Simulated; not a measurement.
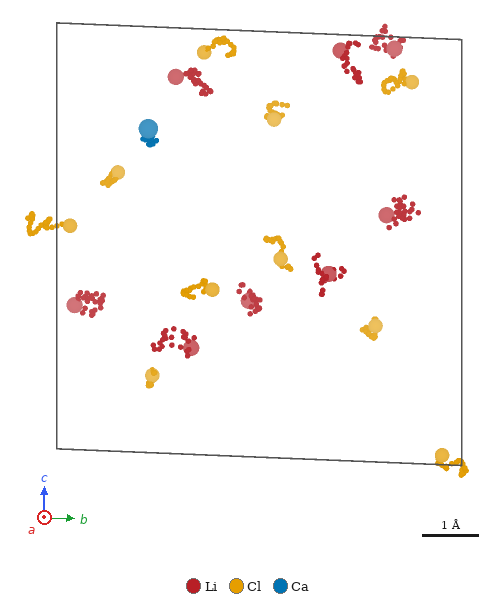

First-principles dynamics of an amorphous cell of composition Li8CaCl10 (19 atoms in the cell), 375 fs long. It starts from the last geometry of an earlier run, with fresh velocities. Dots mark each atom's position at evenly spaced times, in the colour of its element; spheres stand at the starting positions. Seen along the a axis in the simulation cell.

The calculation used DFT PBE, scalar-relativistic, plane waves, PAW. Run with plane-wave cutoff 420 eV; k-point mesh 1 × 1 × 1; Fermi-Dirac smearing 0.05 eV; volume 1.05 times that of the reference cell; set temperature 300 K; time step 1.5 fs.

Input
```yaml
crystal:
  lattice:
    - [7.621665, -0.188185, -0.03944]
    - [-0.188185, 7.322783, -0.152923]
    - [-0.03944, -0.152923, 7.684223]
  atoms:
    - { symbol: Li, position: [0.4219958458, 0.8143563337, 0.5805094181] }
    - { symbol: Li, position: [0.8565841501, 0.6711722849, 0.4370296749] }
    - { symbol: Li, position: [0.6031396573, 0.3321428156, 0.2501058862] }
    - { symbol: Li, position: [0.1981403786, 0.8336355374, 0.9721952131] }
    - { symbol: Li, position: [0.3671055083, 0.2941151978, 0.8848565046] }
    - { symbol: Li, position: [0.0551096856, 0.044447935, 0.3391537435] }
    - { symbol: Li, position: [0.7000481288, 0.7009929064, 0.9624564562] }
    - { symbol: Li, position: [0.2348124007, 0.4744098921, 0.3659655036] }
    - { symbol: Cl, position: [0.9768259192, 0.3845529175, 0.388752673] }
    - { symbol: Cl, position: [0.7588744366, 0.0330335582, 0.5250838637] }
    - { symbol: Cl, position: [0.1252152844, 0.5366147303, 0.7941687134] }
    - { symbol: Cl, position: [0.2000390935, 0.7870675874, 0.3195269205] }
    - { symbol: Cl, position: [0.9331675156, 0.9513256348, 0.0221998196] }
    - { symbol: Cl, position: [0.5775734107, 0.5528532635, 0.4675826319] }
    - { symbol: Cl, position: [0.4601289389, 0.8767999356, 0.8953966323] }
    - { symbol: Cl, position: [0.667228155, 0.3641009867, 0.9450556985] }
    - { symbol: Cl, position: [0.2466512423, 0.1511185254, 0.6548856849] }
    - { symbol: Cl, position: [0.3310253086, 0.236256522, 0.1817356379] }
    - { symbol: Ca, position: [0.9161204258, 0.2264129188, 0.7605481551] }
  symmetry: { detect: false }
basis:
  ecutwfc: 420
  xc_grid: 1
kpoints:
  mp_grid: { grid: [1, 1, 1], shift: [0.0, 0.0, 0.0] }
hamiltonian:
  xc: pbe
scf:
  occupations: { method: fermi_dirac, width: 0.05 }
  lower_state_search: "off"
  convergence: { dr2_threshold: 1.0e-05 }
output:
  forces: true
  stress: true
md:
  timestep: 1.5
  n_steps: 250
  ensemble: nvt_langevin
  friction: 0.03
  temperature: 300.0
  initial_velocities: maxwell_boltzmann
  seed: 80440
```

Run as
```bash
dft run input.yaml --threads 2 --pin off --max-ram 5120MiB --backend cpu --events-out ev --progress --plain --runs-dir out
```

### What do the traces tell about the motion?

In the second half of the run the atoms are, in the root-mean-square, this far from where they began (common drift taken out): Cl 0.43 Å, Li 0.41 Å, Ca 0.28 Å. Against the typical shortest distance between atoms in the first frame, about 2.2 Å these are large excursions, but over 375 fs one can't yet tell strong vibration from the start of diffusion. Over the second half the temperature averages 291 K (spread ±42 K). The potential energy in the second half lies on average 37.8 meV per atom below the first frame. The first frame is far from relaxed (forces up to 1.5 eV/Å), so much of the motion is the structure settling. The mean pressure there is 0.6 GPa.

Limits of the set-up: the periodic images lie only 7.3 Å apart, so the values are limited by the cell's size.

Time and hardware: the PBE dynamics run behind this (19 atoms in its input) took 5.2 min of wall time on 2 threads of Arm Neoverse N1, with a peak memory of 0.42 GiB. The host was shared, and the program was a development build.
